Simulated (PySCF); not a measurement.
## C₃H₈B₂ClN: spin–spin coupling calculation

C₃H₈B₂ClN, computed with wB97X/6-311+G(2d,p) indirect spin-spin coupling, non-relativistic, gas phase (PySCF 2.14.0).

The geometry comes from this level: GFN2-xTB.

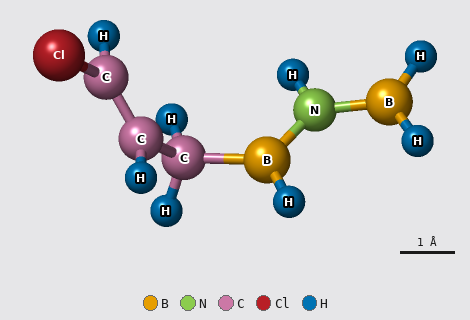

**Figure 1.** The structure as given in the input (ball-and-stick view, seen at a tilt).

## Input
```
{"job": {"kind": "j", "xc": "wB97X", "basis": "6-311+G(2d,p)"}, "charge": 0, "multiplicity": 1}
B     -2.815491     1.041704    -0.227149
N     -1.680519     0.257386     0.063290
B     -0.738737    -0.283229    -0.832999
C      0.510422    -1.108389    -0.277243
C      1.769886    -0.370626    -0.602516
C      2.537683     0.197348     0.310828
Cl     3.964780     1.084682    -0.088315
H     -3.485911     1.427886     0.651815
H     -3.062181     1.289972    -1.341367
H     -1.510475     0.072086     1.044370
H     -0.876907    -0.101839    -1.979316
H      0.459940    -1.281915     0.799190
H      0.556017    -2.082873    -0.769593
H      2.020679    -0.288660    -1.650262
H      2.346400     0.154458     1.371699
```

The first line tells a small driver script what to run in PySCF; the rest is the geometry in Å.

Command:
```bash
OMP_NUM_THREADS=1 python <driver script> task.json out
```

## The program's output
```
coarse grid: 13080 points
cycle   1  E = -683.7883157997  dE =  1.007e+00  |g| = 4.164e-01  |ddm| = 3.537e+00
cycle   2  E = -683.8188627434  dE = -3.055e-02  |g| = 3.153e-01  |ddm| = 1.119e+00
cycle   3  E = -683.8391539086  dE = -2.029e-02  |g| = 6.122e-02  |ddm| = 3.772e-01
cycle   4  E = -683.8402632683  dE = -1.109e-03  |g| = 1.626e-02  |ddm| = 1.228e-01
cycle   5  E = -683.8403374863  dE = -7.422e-05  |g| = 5.470e-03  |ddm| = 3.524e-02
cycle   6  E = -683.8403465089  dE = -9.023e-06  |g| = 2.031e-03  |ddm| = 1.402e-02
final grid: 121760 points
cycle   7  E = -683.8381703327  dE = -1.559e-04  |g| = 6.960e-03  |ddm| = 8.438e-02
cycle   8  E = -683.8381737201  dE = -3.387e-06  |g| = 5.675e-03  |ddm| = 1.424e-02
cycle   9  E = -683.8381796117  dE = -5.892e-06  |g| = 7.380e-04  |ddm| = 4.770e-03
cycle  10  E = -683.8381797477  dE = -1.360e-07  |g| = 2.901e-04  |ddm| = 1.259e-03
cycle  11  E = -683.8381797700  dE = -2.232e-08  |g| = 6.382e-05  |ddm| = 4.856e-04
cycle  12  E = -683.8381797718  dE = -1.845e-09  |g| = 3.327e-05  |ddm| = 1.619e-04
cycle  13  E = -683.8381797723  dE = -4.500e-10  |g| = 7.893e-06  |ddm| = 8.925e-05
```

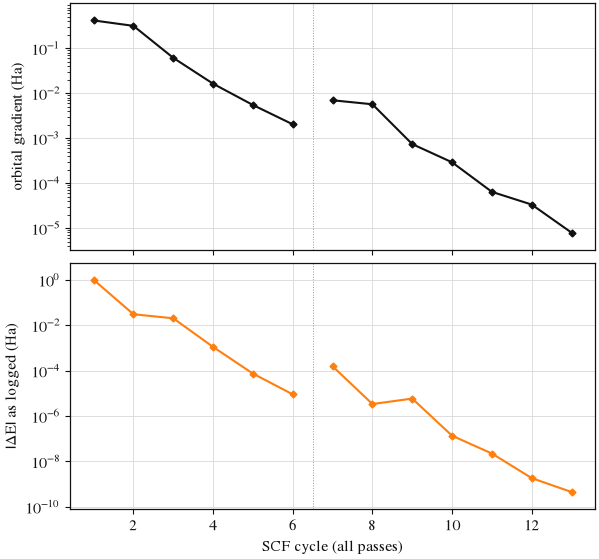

**Figure 2.** Convergence of the self-consistent field: orbital gradient and size of the energy change against the SCF cycle. The dotted line marks the change from a coarse to the final integration grid. The first 6 cycles use a coarse grid, the final grid takes over at cycle 7, and the field converges after 13 cycles in all.

```
converged SCF energy = -683.8381797723

Indirect spin-spin couplings (Hz)
  i      j    bonds     total        FC       PSO       DSO        SD
  0 B    1 N    1    -21.563   -24.013     2.630    -0.063    -0.116
  0 B    2 B    2      2.589     2.404     0.192    -0.146     0.138
  0 B    3 C    3      3.782     3.706     0.121    -0.081     0.036
  0 B    7 H    1    113.802   114.224    -1.184     0.528     0.233
  0 B    8 H    1    117.713   118.141    -1.215     0.555     0.232
  0 B    9 H    2     -2.640    -1.338    -0.386    -0.851    -0.065
  0 B   10 H    3      4.070     4.200    -0.020    -0.101    -0.009
  1 N    2 B    1    -22.084   -24.360     2.478    -0.086    -0.116
  1 N    3 C    2     -1.051    -1.263     0.218    -0.006    -0.001
  1 N    4 C    3     -0.655    -0.620    -0.057     0.003     0.019
  1 N    7 H    2     -1.222    -1.695     0.375     0.102    -0.004
  1 N    8 H    2     -2.733    -3.260     0.425     0.094     0.009
  1 N    9 H    1    -63.107   -60.211    -2.378    -0.336    -0.182
  1 N   10 H    2     -4.647    -5.111     0.382     0.072     0.010
  1 N   11 H    3     -2.526    -2.608     0.104    -0.044     0.022
  1 N   12 H    3     -1.305    -1.369    -0.045     0.107     0.002
  2 B    3 C    1     45.126    45.928    -1.444     0.241     0.401
  2 B    4 C    2     -2.885    -2.679    -0.058     0.069    -0.216
  2 B    5 C    3      4.268     3.951     0.066    -0.011     0.262
  2 B    7 H    3      6.105     6.197     0.469    -0.553    -0.008
  2 B    8 H    3      4.788     4.886    -0.043    -0.047    -0.008
  2 B    9 H    2     -2.579    -1.384    -0.421    -0.702    -0.072
  2 B   10 H    1    119.043   119.382    -1.446     0.892     0.214
  2 B   11 H    2     -5.022    -4.762    -0.141    -0.171     0.052
  2 B   12 H    2     -6.797    -6.791    -0.053    -0.105     0.152
  2 B   13 H    3      2.438     2.516    -0.139     0.093    -0.032
  2 B   14 H    4     -1.920    -1.929     0.100    -0.084    -0.006
  3 C    4 C    1     31.784    32.754    -1.189     0.218         -
  3 C    5 C    2      4.112     4.101     0.020    -0.008         -
  3 C    7 H    4      0.415     0.428     0.174    -0.188         -
  3 C    9 H    3      4.278     4.377    -0.252     0.152         -
  3 C   10 H    2      8.850     9.076    -0.139    -0.088         -
  3 C   11 H    1    101.251    99.109     1.260     0.881         -
  3 C   12 H    1    101.043    98.849     1.370     0.825         -
  3 C   13 H    2      2.881     3.002     0.102    -0.222         -
  3 C   14 H    3      4.576     4.607    -0.069     0.038         -
  4 C    5 C    1     82.931    91.195    -8.491     0.226         -
  4 C    9 H    4     -0.344    -0.342     0.040    -0.042         -
  4 C   10 H    3      1.122     1.096    -0.050     0.077         -
  4 C   11 H    2     -5.235    -4.939    -0.213    -0.082         -
  4 C   12 H    2    -10.373   -10.312    -0.006    -0.055         -
  4 C   13 H    1    135.473   134.478     0.035     0.960         -
  4 C   14 H    2      4.980     6.304    -0.901    -0.423         -
  5 C   11 H    3      8.120     8.264    -0.326     0.182         -
  5 C   12 H    3      8.682     8.719     0.287    -0.324         -
  5 C   13 H    2     -5.432    -3.972    -1.124    -0.336         -
  5 C   14 H    1    166.416   165.658    -0.273     1.031         -
  7 H    8 H    2      7.028     7.551     1.700    -2.223         -
  7 H    9 H    3      6.735     6.957     0.101    -0.324         -
  7 H   12 H    5     -0.263    -0.135     0.771    -0.898         -
  8 H    9 H    3      9.249     9.951     2.421    -3.122         -
  8 H   10 H    4      0.636     0.507    -0.713     0.842         -
  8 H   12 H    5     -0.182    -0.088     0.584    -0.678         -
  9 H   10 H    3      8.106     8.768     2.374    -3.036         -
  9 H   12 H    4     -0.540    -0.393     0.866    -1.012         -
  9 H   14 H    6      0.163    -0.010    -0.690     0.863         -
 10 H   11 H    3      5.287     5.700     1.626    -2.039         -
 10 H   12 H    3      1.404     1.446     0.299    -0.341         -
 10 H   13 H    4      0.181     0.014    -0.614     0.781         -
 11 H   12 H    2    -11.381   -11.393     2.119    -2.107         -
 11 H   13 H    3      9.267     9.667     2.312    -2.712         -
 12 H   13 H    3      5.461     5.412     0.319    -0.270         -
 12 H   14 H    4     -3.296    -3.168     1.058    -1.186         -
 13 H   14 H    3      9.881    10.636     2.358    -3.114         -
```

## Summary

```tsv
quantity	value
outcome	converged
total energy	−683.838180 hartree
HOMO	−9.33 eV
LUMO	0.87 eV
dipole moment	2.28 D
hardware	1 CPU thread, shared host
wall time	92 s
peak memory	1.2 GiB
```

## Notes

Settings chosen away from the usual ones: wB97X/6-311+G(2d,p).

Hardware: one thread of Arm Neoverse V2. The machine was shared with other jobs.
